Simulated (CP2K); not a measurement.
**C4H4S (SMILES c1ccsc1): PM3**

Aim: the energy change on altering one bond length of C4H4S at PM3, from 2 runs. 

The calculation is run with CP2K 2026.2.

## 1. The structure to begin with

The species is C4H4S (9 atoms), meant as a singlet with charge 0. SMILES: `c1ccsc1`. Geometry: relaxed at GFN2-xTB.

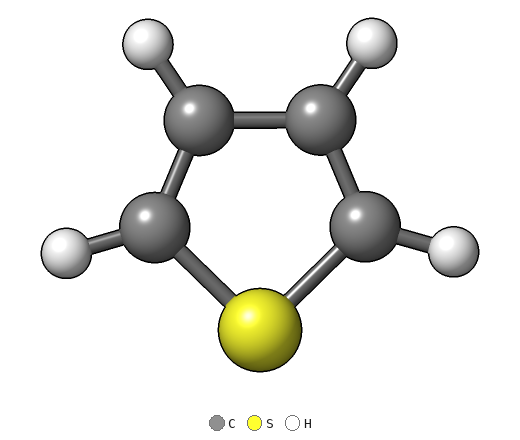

Viewed from a chosen angle; carbon grey, sulfur yellow, hydrogen white.

## 2. Energy and forces at PM3

Input file run.inp:

```
&FORCE_EVAL
    METHOD Quickstep
    &DFT
        &QS
            METHOD PM3
            EPS_DEFAULT 1.0E-10
            &SE
                &COULOMB
                    CUTOFF [angstrom] 50
                    RC_RANGE [angstrom] 0
                &END COULOMB
                &EXCHANGE
                    CUTOFF [angstrom] 50
                    RC_RANGE [angstrom] 0
                &END EXCHANGE
            &END SE
        &END QS
        &POISSON
            PERIODIC NONE
            POISSON_SOLVER ANALYTIC
        &END POISSON
        &SCF
            SCF_GUESS ATOMIC
            EPS_SCF 1.0E-07
            MAX_SCF 50
            &OT
                MINIMIZER DIIS
                PRECONDITIONER FULL_ALL
            &END OT
            &OUTER_SCF
                EPS_SCF 1.0E-07
                MAX_SCF 10
            &END OUTER_SCF
        &END SCF
        &PRINT
            &MOMENTS
                PERIODIC F
                REFERENCE COM
                MAX_MOMENT 1
            &END MOMENTS
            &MO_CUBES
                NLUMO 5
                NHOMO -1
                WRITE_CUBE F
            &END MO_CUBES
            &HIRSHFELD OFF
            &END HIRSHFELD
        &END PRINT
    &END DFT
    &SUBSYS
        &CELL
            ABC 16 16.3 12.4
            PERIODIC NONE
        &END CELL
        &COORD
            C      8.143960     9.315755     6.213230
            C      8.923930     8.139595     6.305790
            C      8.173550     7.012335     6.235180
            S      6.500020     7.362515     6.053000
            C      6.821360     9.051695     6.072390
            H      8.553620    10.309275     6.249670
            H      9.993080     8.140315     6.420720
            H      8.494220     5.990725     6.278200
            H      6.006920     9.742145     5.979280
        &END COORD
    &END SUBSYS
    &PRINT
        &FORCES ON
        &END FORCES
    &END PRINT
&END FORCE_EVAL

&GLOBAL
    PROJECT_NAME run
    RUN_TYPE ENERGY_FORCE
    PRINT_LEVEL MEDIUM
&END GLOBAL
```

Launch:

```
OMP_NUM_THREADS=1 cp2k.psmp -i run.inp > run.out 2>&1
```

The program printed, cut to the lines that bear on the results:

```text
CP2K| version string:                                       CP2K version 2026.2
[...]
 GLOBAL| Method name                                                        CP2K
[...]
 GLOBAL| Run type                                                   ENERGY_FORCE
[...]
                             - Atoms:                                          9
[...]
                             - Spherical basis functions:                     24
[...]
 Number of electrons:                                                         26
[...]
     1 OT DIIS     0.15E+00    0.0     0.35282446       -21.4813443462 -2.15E+01
[...]
     7 OT DIIS     0.15E+00    0.0     0.00000006       -26.4903008121 -3.38E-12
  *** SCF run converged in     7 steps ***
  Core-core repulsion energy [eV]:                           1734.15871140618628
  Core Hamiltonian energy [eV]:                             -1091.20959317924076
  Two-electron integral energy [eV]:                        -2727.57372420263209
  Electronic energy [eV]:                                   -2454.99645528055680
  Total energy [eV]:                                         -720.83774387437086
  Atomic reference energy [eV]:                               722.22545805900597
  Heat of formation [kcal/mol]:                                32.00145186725389
[...]
 SE_DIPOLE| Moment [Debye]         -0.49782929      -0.33494127      -0.05184580
 SE_DIPOLE| Derivative [a.u.]       0.00000000       0.00000000       0.00000000
 *** WARNING in qs_scf_post_se.F:140 :: Printing of MO cube files not ***
 *** implemented for Semi-Empirical method.                           ***
 ENERGY| Total FORCE_EVAL ( QS ) energy [hartree]            -26.490300812124858
 FORCES| Atomic forces [hartree/bohr]
 FORCES|   Atom     x               y               z               |f|
 FORCES|      1 -3.32806563E-03  1.59646736E-02 -6.65856391E-04   1.63214641E-02
 FORCES|      2  1.34184373E-02 -9.02952693E-03  1.67974694E-03   1.62606386E-02
 FORCES|      3 -1.36751413E-02 -6.19063171E-03 -1.45463220E-03   1.50814245E-02
 FORCES|      4 -3.54972489E-03 -2.32275333E-03 -4.29691459E-04   4.26384388E-03
 FORCES|      5 -1.10358632E-02 -1.03548728E-02 -9.32666180E-04   1.51619106E-02
 FORCES|      6  5.51601540E-03  9.29021912E-03  5.15747005E-04   1.08166812E-02
 FORCES|      7  1.06271587E-02  1.42701487E-03  1.10017522E-03   1.07788339E-02
 FORCES|      8  8.14567101E-03 -1.01611625E-02  9.56407178E-04   1.30581734E-02
 FORCES|      9 -6.11848746E-03  1.13770396E-02 -7.69230108E-04   1.29408127E-02
 FORCES| Sum     6.93889390E-16 -1.31838984E-16 -5.20417043E-17
 FORCES| Total atomic force                                       7.08217723E-16
[...]
```

It took 1.1 s on 1 thread of Arm Neoverse N1, shared host; peak memory 0.14 GiB.

## 3. The distorted shape

Input file qs.inp:

```
&FORCE_EVAL
  METHOD QS
  &DFT
    CHARGE 0
    MULTIPLICITY 1
    &QS
      METHOD PM3
      EPS_DEFAULT 1.0E-10
      &SE
        &COULOMB
          CUTOFF [angstrom] 50
          RC_RANGE [angstrom] 0
        &END COULOMB
        &EXCHANGE
          CUTOFF [angstrom] 50
          RC_RANGE [angstrom] 0
        &END EXCHANGE
      &END SE
    &END QS
    &POISSON
      PERIODIC NONE
      POISSON_SOLVER ANALYTIC
    &END POISSON
    &SCF
      SCF_GUESS ATOMIC
      EPS_SCF 1.0E-07
      MAX_SCF 50
      &OT ON
        MINIMIZER DIIS
        PRECONDITIONER FULL_ALL
      &END OT
      &OUTER_SCF
        EPS_SCF 1.0E-07
        MAX_SCF 10
      &END OUTER_SCF
    &END SCF
    &PRINT
      &MOMENTS
        PERIODIC F
        REFERENCE COM
        MAX_MOMENT 1
      &END MOMENTS
      &MO_CUBES
        NLUMO 5
        NHOMO -1
        WRITE_CUBE F
      &END MO_CUBES
      &HIRSHFELD OFF
      &END HIRSHFELD
    &END PRINT
  &END DFT
  &SUBSYS
    &CELL
      ABC [angstrom] 16 16.5 12.4
      PERIODIC NONE
    &END CELL
    &COORD
      C      8.143960     9.517896     6.213230
      C      8.923930     8.341736     6.305790
      C      8.173550     7.214476     6.235180
      S      6.500020     7.564656     6.053000
      C      6.821360     9.253836     6.072390
      H      8.553620    10.511416     6.249670
      H      9.993080     8.342456     6.420720
      H      8.558341     5.988584     6.286802
      H      6.006920     9.944286     5.979280
    &END COORD
  &END SUBSYS
  &PRINT
    &FORCES ON
    &END FORCES
  &END PRINT
&END FORCE_EVAL

&GLOBAL
  PROJECT_NAME qs
  RUN_TYPE ENERGY_FORCE
  PRINT_LEVEL MEDIUM
&END GLOBAL
```

Launch:

```
OMP_NUM_THREADS=1 cp2k.psmp qs.inp > qs.out
```

The program printed, cut to the lines that bear on the results:

```text
CP2K| version string:                                       CP2K version 2026.2
[...]
 GLOBAL| Method name                                                        CP2K
[...]
 GLOBAL| Run type                                                   ENERGY_FORCE
[...]
                             - Atoms:                                          9
[...]
                             - Spherical basis functions:                     24
[...]
 Number of electrons:                                                         26
[...]
     1 OT DIIS     0.15E+00    0.0     0.35125655       -21.5017421419 -2.15E+01
[...]
     7 OT DIIS     0.15E+00    0.0     0.00000005       -26.4733353316 -3.11E-12
  *** SCF run converged in     7 steps ***
  Core-core repulsion energy [eV]:                           1723.73496491254286
  Core Hamiltonian energy [eV]:                             -1090.01824331025387
  Two-electron integral energy [eV]:                        -2708.18562254701919
  Electronic energy [eV]:                                   -2444.11105458376369
  Total energy [eV]:                                         -720.37608967122060
  Atomic reference energy [eV]:                               722.22545805900597
  Heat of formation [kcal/mol]:                                42.64745154427576
[...]
 ENERGY| Total FORCE_EVAL ( QS ) energy [hartree]            -26.473335331589773
 FORCES| Atomic forces [hartree/bohr]
 FORCES|   Atom     x               y               z               |f|
 FORCES|      1 -3.63350270E-03  1.58449481E-02 -6.97034985E-04   1.62711580E-02
 FORCES|      2  1.35093839E-02 -1.50548679E-02  1.74016284E-03   2.03022330E-02
 FORCES|      3  1.09784178E-02 -8.17849234E-02  1.82784698E-03   8.25387205E-02
 FORCES|      4 -1.36966250E-04 -6.02025857E-03 -3.26195422E-05   6.02190476E-03
 FORCES|      5 -1.07755219E-02 -1.01225062E-02 -9.07200111E-04   1.48121577E-02
 FORCES|      6  5.52824851E-03  9.24509559E-03  5.17371444E-04   1.07842940E-02
 FORCES|      7  1.04223112E-02  1.34930633E-03  1.07902913E-03   1.05645398E-02
 FORCES|      8 -1.97869808E-02  7.52325496E-02 -2.76045128E-03   7.78401004E-02
 FORCES|      9 -6.10538967E-03  1.13106564E-02 -7.67104479E-04   1.28761477E-02
 FORCES| Sum     5.27355937E-16  3.88578059E-16 -2.42861287E-17
 FORCES| Total atomic force                                       6.55505155E-16
[...]
```

It took 1.1 s on 1 thread of Arm Neoverse N1, shared host; peak memory 0.14 GiB.

## 4. Outcome

At PM3:

```
                                                         quantity          value
                                        first shape: total energy   -26.49030 Eh
                                       first shape: dipole moment         0.60 D
           first shape: heat of formation at this unrelaxed shape  32.0 kcal/mol
                            first shape: largest force on an atom     0.839 eV/Å
                                    distorted shape: total energy   -26.47334 Eh
                                   distorted shape: dipole moment         0.59 D
       distorted shape: heat of formation at this unrelaxed shape  42.6 kcal/mol
                        distorted shape: largest force on an atom     4.244 eV/Å
energy change with the C3–H8 bond stretched from 1.072 to 1.286 Å       0.462 eV
```

In words: With the C3–H8 bond stretched from 1.072 to 1.286 Å the energy rises by 0.46 eV (44.5 kJ/mol). The first shape isn't relaxed at this level, so the change isn't measured from a minimum. The largest force (first shape) is 0.84 eV/Å: the shape isn't a stationary point for this species at this level.
